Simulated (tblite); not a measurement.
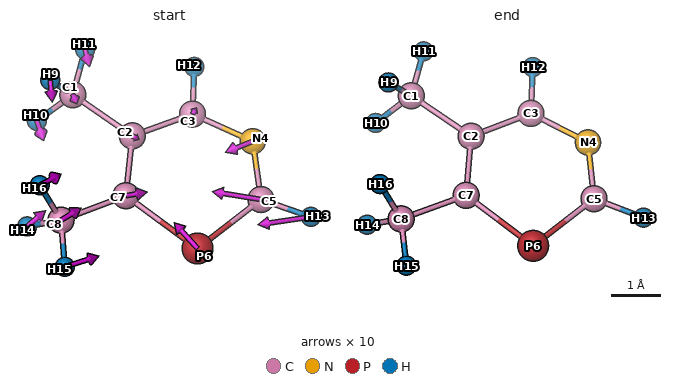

The structure of C₆H₈NP before (left) and after (right) a relaxation, at one scale. The purple arrows give the displacements, magnified 10 times.

Style: ball-and-stick. Shown at a tilt.

Method: GFN2-xTB geometry optimisation, gas phase in tblite 0.8.0. 

Question: What changed between the two?

Answer: Over 25 geometry steps the energy falls by 8.62 kcal/mol. The atom that moves furthest after the best rigid fit is H13 (0.11 Å). By element the largest moves are H 0.11 Å, C 0.10 Å, P 0.08 Å, N 0.07 Å. Near-neighbour distances that change, for instance: P6–C7 1.854 → 1.750 Å, C5–P6 1.811 → 1.742 Å, N4–C5 1.355 → 1.309 Å, C3–N4 1.360 → 1.318 Å. Among the angles between lasting bonds that change: C2–C3–N4 130.7° → 126.8°, N4–C3–H12 111.3° → 114.2°, C7–C8–H15 112.7° → 110.4°.
